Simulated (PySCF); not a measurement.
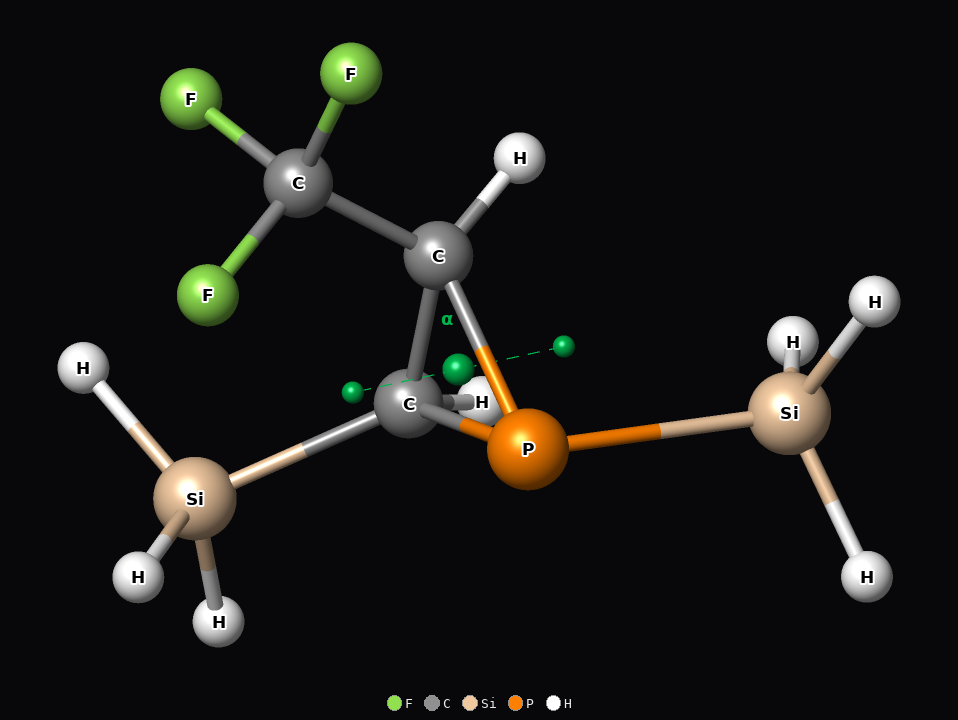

The small points mark where nucleus-independent chemical shifts (NICS) were computed: at the centre of each lettered ring and 1 Å above and below it. The geometry was computed by an optimisation with GFN2-xTB. No frequency run is at hand to confirm it as a minimum. Level of theory: GIAO PBE0/pcSseg-1 NMR shielding, non-relativistic, gas phase (PySCF 2.14.0).

Give NICS(0), NICS(1) and the out-of-plane component NICS(1)zz for each ring (means of the two sides).

```csv
ring,members,NICS(0),NICS(1),NICS(1)zz
α,C2P,−42.5,−10.1,−24.9
```

Values in ppm.

The geometry is semi-empirical. Around P, Si such bond lengths and angles can be off by a tenth of an ångström or more and by several degrees, and values that hang on the shape move with them.

Cost: the PBE0/pcSseg-1 NMR shielding run behind this (17 atoms in its input) took 41 s of wall time on one thread of Arm Neoverse V1, with a peak memory of 1 GiB. The host was shared with other jobs, which can slow a run.
